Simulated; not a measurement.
**CH4F2Si: density, localisation and related maps**

Input

```
crystal:
  periodic: [false, false, false]
  atoms:
    - {symbol: C, position_ang: [-1.025502, -0.346152, -0.375514]}
    - {symbol: F, position_ang: [-1.089879, 0.126691, -1.681578]}
    - {symbol: F, position_ang: [1.830580, -0.474125, -0.071475]}
    - {symbol: Si, position_ang: [0.503043, -1.420044, -0.122307]}
    - {symbol: H, position_ang: [-1.936510, -0.929953, -0.173585]}
    - {symbol: H, position_ang: [-1.024948, 0.516771, 0.305779]}
    - {symbol: H, position_ang: [0.656418, -2.380737, -1.244386]}
    - {symbol: H, position_ang: [0.380349, -2.109719, 1.192769]}
basis:
  gaussian:
    orbitals: def2-TZVPD
hamiltonian:
  xc: {name: PBE0}
output: {forces: true, orbitals: {seedname: orbitals}}
```

Launched as:

```sh
dft run input.yaml --threads 2 --pin off --max-ram 4350MiB --events-out events.jsonl --progress --plain --runs-dir runs
```

Geometry: PBE0-D3(BJ)/pcseg-1.

These are results of an electronic-structure code, isolated molecule in a Gaussian basis; Kohn-Sham density functional theory, functional PBE0, not measurements.

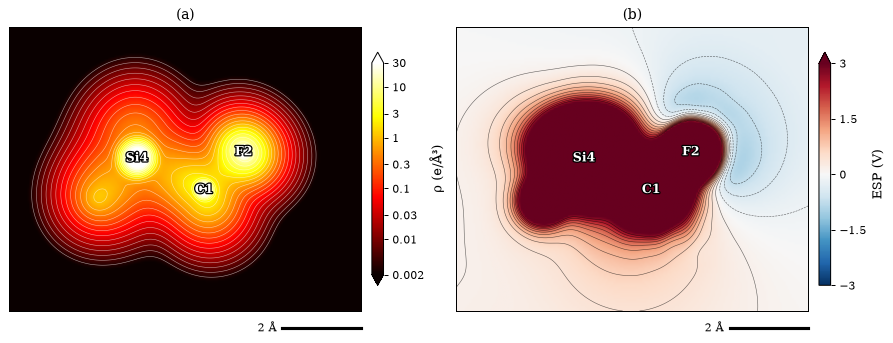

Figure 1. (a) electron density; (b) electrostatic potential on the plane of atoms F2, C1 and Si4.

### What do the fields say about this system?

- The plane passes through C, F and Si nuclei.
- C–F (1.39 Å): ρ is about 2 e/Å³ halfway, with its minimum of 1.6 e/Å³ about 0.5 Å from C.
- C–Si (1.89 Å): the density is about 1 e/Å³ at the midpoint.
- In this plane, outside the dense part of the molecule, the potential is most negative (−0.9 V) near F2.

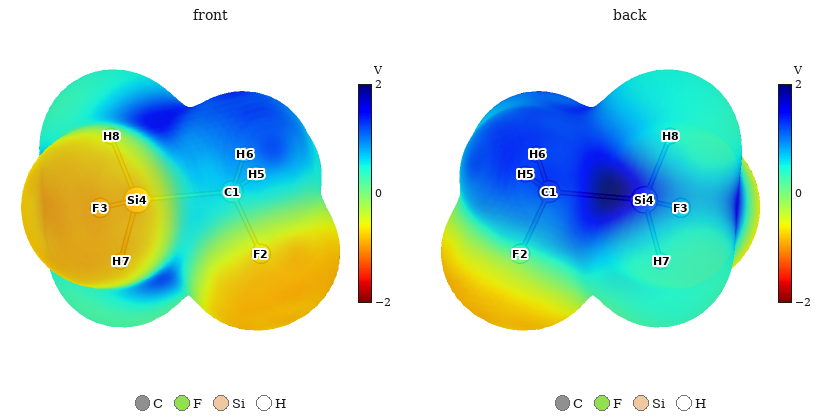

Figure 2. The electrostatic potential painted on the density surface at 0.002 e/bohr³, seen from the front and from behind; red is negative and blue positive.

### Where is the surface potential most negative and most positive?

The most negative region (about −1.0 V) lies over F3, the most positive (about +1.9 V) over Si4.

### How polar is the molecule by this calculation?

Its dipole moment is 2.30 D.

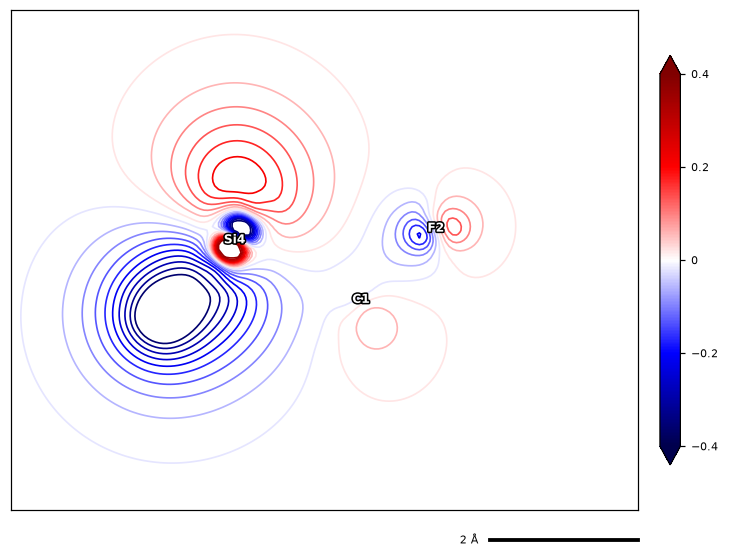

Figure 3. The HOMO−1 on the plane of atoms F2, C1 and Si4 (values in Å⁻³ᐟ²; the overall sign is arbitrary).

### Where does this orbital lie, and at what energy?

By Hirshfeld shares it lies mainly on Si4 (about 35 %), H7 (about 25 %), H8 (about 25 %) and F3 (about 15 %). Its energy is −9.92 eV.

Run time: the run behind this (8 atoms in its input) took 4.8 s on 2 threads of Arm Neoverse V1. The host was shared with other jobs. The program was a development build.
